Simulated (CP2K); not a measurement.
# Core excitations of chloroallene at the C K edge

Chloroallene (C₃H₃Cl) as a free molecule: its C 1s excitations, computed by linear-response time-dependent DFT in CP2K (PBE with 45 % exact exchange, aug-pc-1 basis) at a relaxed geometry; the core level is corrected by the GW2X method. Each line is drawn as a Gaussian of 0.4 eV full width. Dashed lines mark the ionisation thresholds.

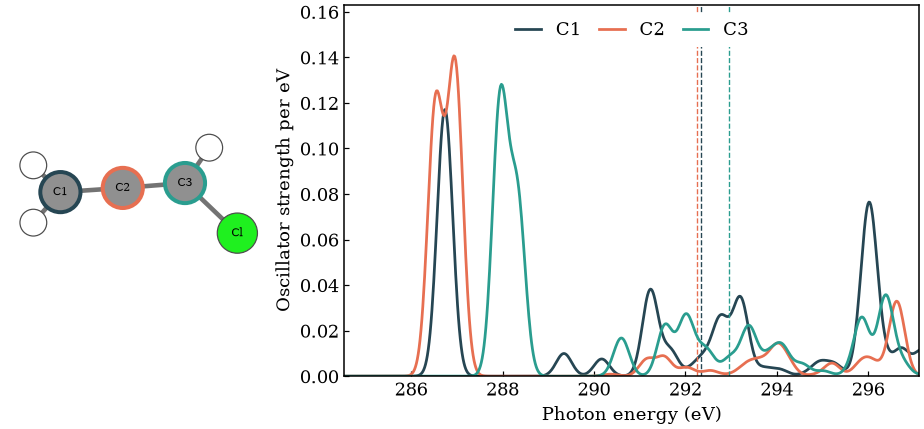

The first maxima lie at 286.6 eV for C2 (bonded to two C), 286.7 eV for C1 (bonded to C and two H) and 288.0 eV for C3 (bonded to C, Cl and H). The level of C3 is the deepest: its ionisation energy, 293.0 eV, exceeds that of C2 by 0.7 eV. Against measured spectra such C 1s lines come out up to 2.5 eV too high, by how much varies from molecule to molecule. Vibrations aren't included. Lines above the threshold stand for a continuum and depend on the basis set.

Run time: 18 s on 2 threads of Arm Neoverse V2, shared host (CP2K, core-level spectrum, PBEh(45%), all-electron, C3H3Cl, 7 atoms, basis aug-pc-1).
